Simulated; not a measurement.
```
Si Mo P
1.0
     3.45155    0.00000    0.00000
    -1.72577    2.98913    0.00000
     0.00000    0.00000    9.28705
Si Mo P
1 1 3
Direct
  0.33333 0.66667 0.56605
  0.00000 0.00000 0.16524
  0.00000 0.00000 0.67828
  0.33333 0.66667 0.32147
  0.33333 0.66667 0.01897
```

Space group P3m1; a generated structure, not necessarily the stable one; computed without spin polarisation.

Method: DFT PBE, scalar-relativistic, plane waves, PAW.

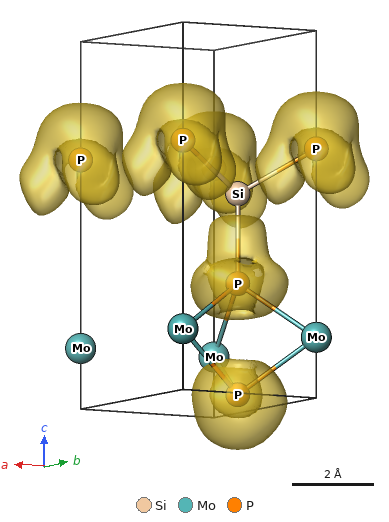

SiMoP3. Isosurface of the ELF at 0.7 (yellow), seen at an oblique angle. Only the valence region is drawn (cores and ρ < 0.01 e/Å³ removed). Sticks mark near contacts.

What do the ELF domains correspond to?

At this value the surface marks out two regions on P in which the atom's valence shell and bonds are merged and one region wrapped around P (its valence shell), counted in one cell of 5 atoms. Regions shared between cells count once.

Values along some short contacts:
Si–P (2.25 Å): the ELF peaks at about 0.90 between the atoms. Mo–P (2.41 Å): the ELF peaks at about 0.85 in the valence shell of P, 0.8 Å from its nucleus, and is about 0.50 at the midpoint.

What Bader charges does the calculation give?

Electrons move from Si and Mo towards P. Bader charges: Si +1.83, Mo +0.91 and P −1.39 to −0.48 e.

The PBE single point behind this (5 atoms in its input) took 2 min on one thread of Arm Neoverse V1, with a peak memory of 0.49 GiB. Launch command: `dft run input.yaml --threads 1 --pin off --max-ram 2560MiB --backend cpu --events-out ev --progress --plain --runs-dir out`. The host was shared, so the time is rough. The program was a development build.
